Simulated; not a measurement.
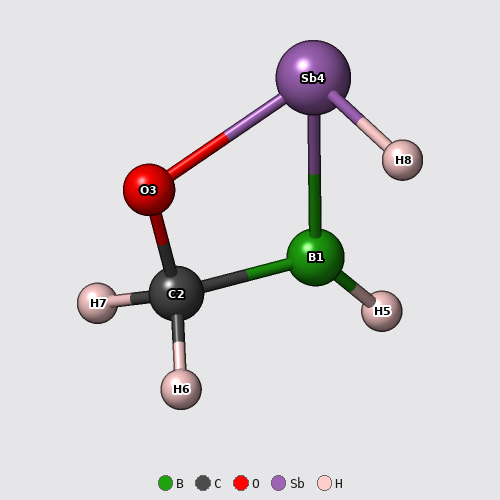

The system is CH₄BOSb (SMILES [BH]1C[O][SbH]1) with the probe Cl-; the picture shows it without the atoms that are moved over the map. The probe is moved over a plane parallel to the molecule's main plane, 4.01 Å above it. Coordinates scanned: (1) x of the probe's Cl atom; (2) y of the probe's Cl atom. Nothing is relaxed (molecule and probe rigid). Grid: 9 × 11 points. Energies: kJ/mol, counted from the lowest grid point. Computed with RHF/def2-SVPD.

Range: x of the probe's Cl atom from −2.88 to 2.88 Å; y of the probe's Cl atom from −3.60 to 3.60 Å.

> What will the energy surface look like?

The lowest grid point is at x of the probe's Cl atom = −0.72 Å, y of the probe's Cl atom = −1.44 Å [nearest 1 H at 3.47 Å]. No other kind of well shows on this grid. The highest grid point, x of the probe's Cl atom = 0.00 Å, y of the probe's Cl atom = 3.60 Å, lies 39.1 kJ/mol above the lowest. Fitted over the points near the minimum, the curvatures are about 0.037 and 0.077 eV/Å² along the soft and the stiff direction.

```tsv
y of the probe's Cl atom ↓, x of the probe's Cl atom →	−2.88	−2.16	−1.44	−0.72	0.00	0.72	1.44	2.16	2.88
3.60	32.6	34.5	36.6	38.4	39.1	38.4	36.5	34.1	32.1
2.88	29.4	31.2	33.6	35.9	36.8	35.9	33.5	30.9	28.8
2.16	24.9	26.3	28.7	31.1	32.2	31.3	28.8	26.1	24.3
1.44	19.7	20.3	22.2	24.5	25.7	25.2	23.3	21.0	19.5
0.72	14.8	14.3	15.3	16.8	18.3	19.2	18.8	17.0	15.3
0.00	11.0	9.3	8.8	9.4	11.2	14.1	15.6	14.1	12.0
−0.72	8.7	5.8	3.8	3.3	5.1	8.8	11.1	10.1	8.6
−1.44	7.9	4.4	1.4	0.0	1.1	3.7	5.6	5.6	5.7
−2.16	8.6	5.1	2.1	0.3	0.3	1.6	2.7	3.6	5.0
−2.88	10.2	7.2	4.6	3.0	2.4	2.8	3.5	4.6	6.3
−3.60	12.1	9.8	7.8	6.4	5.8	5.8	6.3	7.3	8.8
```

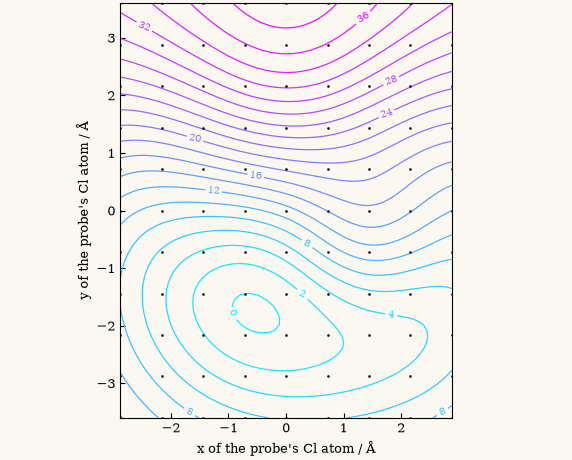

The picture shows contour lines labelled in kJ/mol, dots at the grid points. Between grid points the surface is interpolated.

Each point was launched as `dft run input.yaml --threads 1 --pin off --max-ram 2560MiB --backend cpu --events-out ev --progress --plain --runs-dir out`. The whole map (99 points run) took 13 min on 1 thread of Arm Neoverse V1, on a shared host.
